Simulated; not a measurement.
```sh
dft run in.yaml --threads 2 --pin off --events-out ev --progress --plain --max-ram 4352MiB
```

```yaml
crystal:
  periodic: [false, false, false]
  atoms:
    - {symbol: C, position_ang: [-0.204357, 0.302201, -0.042487]}
    - {symbol: C, position_ang: [0.829057, 0.026279, 0.858793]}
    - {symbol: Se, position_ang: [0.313085, -1.351452, -0.421248]}
    - {symbol: H, position_ang: [-0.937796, 1.022972, -0.395057]}
basis:
  gaussian: {orbitals: def2-TZVPP}
total_charge: 1
hamiltonian: {xc: pbe0, dispersion: d4}
output: {orbitals: {seedname: orbitals}}
```

Work out the structure from the coordinates.

Formula C₂HSe⁺. The point group is Cs. All atoms lie on one plane.

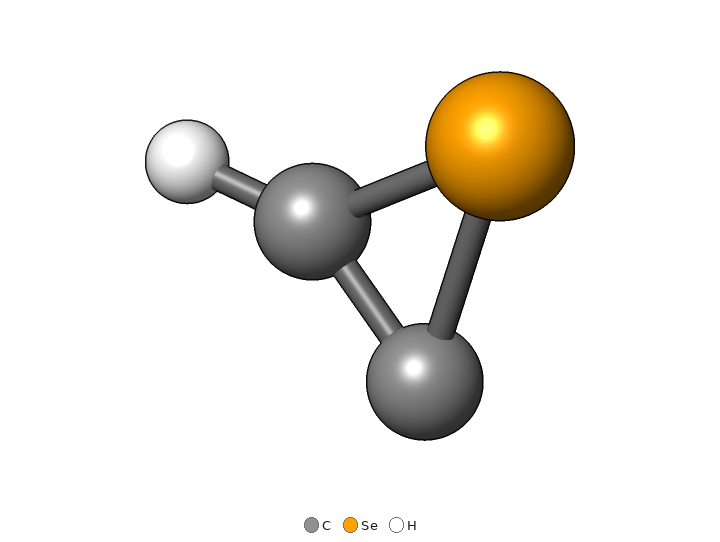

Timing: the PBE0-D4/def2-TZVPP run behind this (4 atoms in its input) took 1.2 s (wall time) on 2 threads of Arm Neoverse V1. The host was shared, and the program was a development build.
